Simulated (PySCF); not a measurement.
# Excited-state calculation, with input and output: C4H8OSi2

- system: C4H8OSi2
- method: TDA PBE0/pcSseg-0, vertical, gas phase, core orbitals frozen in the response (PySCF 2.14.0)

Some settings of this run were made unusual or wrong on purpose. The geometry comes from this level: GFN2-xTB.

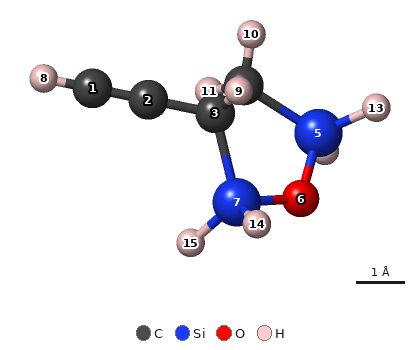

The structure as given in the input (ball-and-stick view, seen at a tilt; atoms are numbered from 1 in the order of the input).

Input:
```
{"job": {"kind": "uv", "xc": "PBE0", "basis": "pcSseg-0", "nstates": 25, "ntriplets": 2, "tda": true, "scf": {"aux": "def2-universal-jfit", "max_cycle": 58}}, "charge": 0, "multiplicity": 1}
C      2.845169    -0.411231    -1.181587
C      1.889519    -0.226214    -0.483490
C      0.706347    -0.028978     0.313753
C     -0.343930    -1.127954     0.035932
Si    -2.049803    -0.423215     0.515015
O     -1.698647     1.175262     0.374208
Si    -0.169823     1.667063     0.061588
H      3.692768    -0.565369    -1.779490
H      1.001198    -0.090577     1.369083
H     -0.074272    -2.050494     0.551188
H     -0.330950    -1.357675    -1.032621
H     -3.109640    -0.695324    -0.446101
H     -2.416981    -0.655925     1.908829
H      0.177174     2.645691     1.083506
H     -0.122541     2.152928    -1.311726
```

The first line tells a small driver script what to run in PySCF; the rest is the geometry in Å.

Machine: 1 CPU thread, shared host.

Command:
```bash
OMP_NUM_THREADS=1 python <driver script> task.json out
```

What the program printed:
```
final grid: 122872 points
cycle   1  E = -808.7669061684  dE =  9.289e-01  |g| = 7.904e-01  |ddm| = 4.303e+00
cycle   2  E = -808.5712643292  dE =  1.956e-01  |g| = 1.278e+00  |ddm| = 2.890e+00
cycle   3  E = -808.8846015798  dE = -3.133e-01  |g| = 1.358e-01  |ddm| = 2.111e+00
cycle   4  E = -808.8887256369  dE = -4.124e-03  |g| = 4.733e-02  |ddm| = 2.652e-01
cycle   5  E = -808.8891099967  dE = -3.844e-04  |g| = 2.870e-02  |ddm| = 8.075e-02
cycle   6  E = -808.8893154372  dE = -2.054e-04  |g| = 6.060e-03  |ddm| = 3.397e-02
cycle   7  E = -808.8893244301  dE = -8.993e-06  |g| = 1.093e-03  |ddm| = 7.585e-03
cycle   8  E = -808.8893247422  dE = -3.122e-07  |g| = 1.699e-04  |ddm| = 1.818e-03
cycle   9  E = -808.8893247504  dE = -8.200e-09  |g| = 3.716e-05  |ddm| = 3.277e-04
cycle  10  E = -808.8893247508  dE = -3.670e-10  |g| = 1.076e-05  |ddm| = 1.009e-04
converged SCF energy = -808.8893247508

Static polarisability (au): isotropic 78.291, principal 64.271 69.874 100.729

Singlet excitations
state   eV       nm        f      main configurations
  1   6.6514    186.4   0.00737   H->L+1 0.67, H->L 0.10
  2   6.8660    180.6   0.00569   H->L 0.84, H->L+1 0.13
  3   7.1481    173.5   0.01571   H-1->L+1 0.35, H->L+3 0.31, H-1->L 0.13
  4   7.2016    172.2   0.00733   H-2->L 0.76, H-1->L 0.09
  5   7.3640    168.4   0.00794   H-1->L+3 0.62, H-1->L+2 0.08
  6   7.3874    167.8   0.01724   H-1->L 0.65, H-2->L 0.14, H-1->L+1 0.09
  7   7.7402    160.2   0.01052   H->L+2 0.75
  8   7.7870    159.2   0.00219   H-2->L+1 0.90
  9   8.0337    154.3   0.03450   H-3->L 0.53, H-1->L+2 0.17
 10   8.1876    151.4   0.01790   H-1->L+2 0.39, H-3->L 0.34
 11   8.2162    150.9   0.00677   H->L+4 0.41, H->L+5 0.19, H-1->L+2 0.09
 12   8.2820    149.7   0.03876   H-2->L+2 0.69, H-2->L+3 0.12
 13   8.4945    146.0   0.17556   H-3->L+1 0.20, H-1->L+4 0.19, H-1->L+2 0.17
 14   8.6373    143.5   0.02093   H->L+5 0.32, H->L+4 0.28, H-3->L+1 0.22
 15   8.7102    142.3   0.00699   H-3->L+1 0.30, H->L+5 0.19, H-2->L+3 0.15
 16   8.7536    141.6   0.02724   H-2->L+3 0.56, H-3->L+1 0.14, H-2->L+2 0.11
 17   8.8467    140.1   0.00480   H-4->L 0.81
 18   8.9823    138.0   0.00531   H->L+6 0.91
 19   9.0650    136.8   0.03795   H-3->L+2 0.24, H-1->L+4 0.21, H-1->L+5 0.20
 20   9.0993    136.3   0.00074   H-5->L 0.53, H-4->L+1 0.15, H-2->L+5 0.10
 21   9.1545    135.4   0.00682   H-4->L+1 0.34, H-5->L 0.24, H-3->L+2 0.17
 22   9.2026    134.7   0.00577   H-3->L+2 0.22, H-1->L+5 0.21, H-4->L+1 0.21
 23   9.2562    133.9   0.00474   H-2->L+4 0.44, H-3->L+2 0.14, H-2->L+5 0.11
 24   9.4005    131.9   0.06219   H->L+7 0.28, H-3->L+3 0.27, H-2->L+5 0.10
 25   9.4472    131.2   0.01233   H-2->L+5 0.40, H->L+7 0.18, H-2->L+4 0.17

Triplet excitations (Tamm-Dancoff, eV): 5.5777 6.0665
```

Outcome:

| quantity | value |
| --- | --- |
| outcome | converged |
| total energy | −808.889325 hartree |
| HOMO | −7.51 eV |
| LUMO | 0.43 eV |
| dipole moment | 1.46 D |
| mean polarisability | 78.29 a.u. |
| lowest singlet excitation | 6.65 eV |
| wall time | 12 s |
| peak memory | 0.63 GiB |

Some settings of this run were drawn to be unusual or wrong. It converged; results that depend on the unusual settings are not reference values.

Hardware: one thread of Intel Xeon Platinum 8488C. The machine was shared with other jobs.
